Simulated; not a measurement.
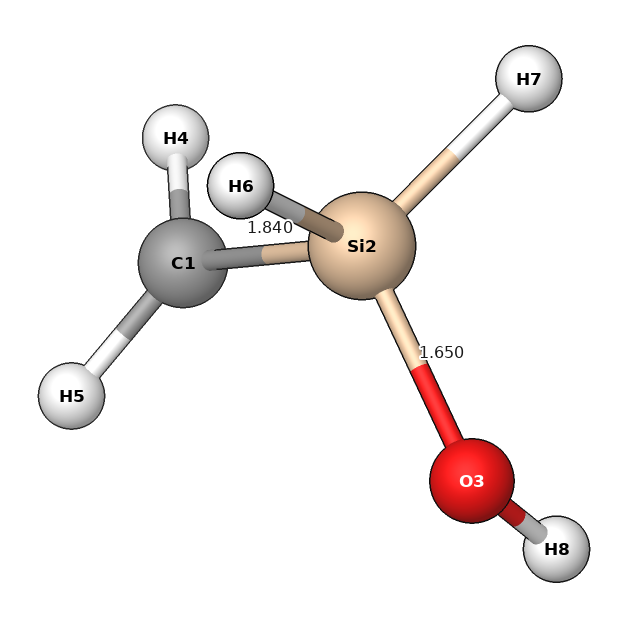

The numbers beside the sticks are distances in Å. Sticks don't show bond order. The species is neutral and a spin doublet. Computed geometry: PBE0-D4/def2-TZVP optimisation. No frequency run is at hand to confirm it as a minimum.

Q: Assign a bond order to each marked bond.

A: C1–Si2 single; Si2–O3 single. This is one Lewis structure.

Q: Give the structure as SMILES.

A: [CH2][SiH2]O

Timing: the PBE0-D4/def2-TZVP relaxation behind this (8 atoms in its input) took 62 s of wall time on 4 threads (processor not recorded). The program was a development build.
